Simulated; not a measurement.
Exact exchange and the vertical energy of the triplet above the singlet of C3H7F (1-fluoropropane)

C3H7F: 11 atoms, total charge 0, spin state singlet. SMILES: `CCCF`. The shape is that of a PBE0-D4/def2-TZVP optimisation. This is one conformer, not always the lowest.

The vertical energy of the triplet above the singlet y, in eV, basis 6-31G(d); a is the functional's share of exact exchange. Programs: an electronic-structure code.

| functional | program | a | y (eV) |
| --- | --- | --- | --- |
| BLYP | unnamed code | 0 | 9.17 |
| PBE | unnamed code | 0 | 9.18 |
| B3LYP | unnamed code | 0.2 | 9.78 |
| r2SCAN0 | unnamed code | 0.25 | 10.07 |
| PBE0 | unnamed code | 0.25 | ? |
| BHLYP | unnamed code | 0.5 | 10.47 |

Problem. Fit y = c + s·a to the known rows and predict PBE0.

Solution. 
1. Means of the 5 rows: a = 0.1900, y = 9.734.
2. Σ(Δa)² = 0.172, Σ(Δa·Δy) = 0.4612, so the slope is 0.4612/0.172 = 2.6814.
3. Intercept: 9.734 − (2.6814) × 0.1900 = 9.225. The largest residual of the fit is 0.18.
4. PBE0: 9.225 + (2.6814) × 0.25 = 9.90 eV.

The run gave 9.89 eV, so the prediction is off by +0.01 eV, within the largest residual.

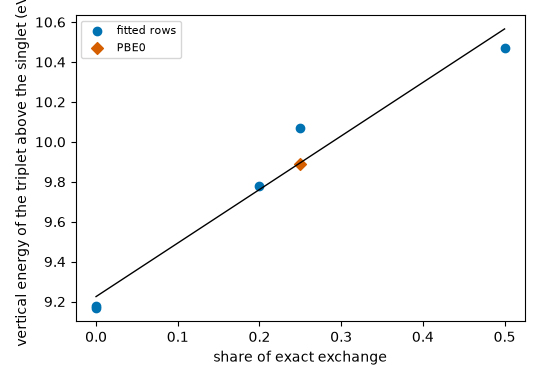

The fitted line, with the withheld row.

Time and hardware: 12 timed runs behind this (inputs of 11 atoms) needed 5.1 s to 2.7 min of wall time each (median 22 s), on one thread of Arm Neoverse V1. Launch command of the longest: `dft run job.yaml --threads 1 --pin off --max-ram 3480MiB --events-out events.jsonl --progress --plain --runs-dir runs`. The hosts were shared, and the program was a development build.
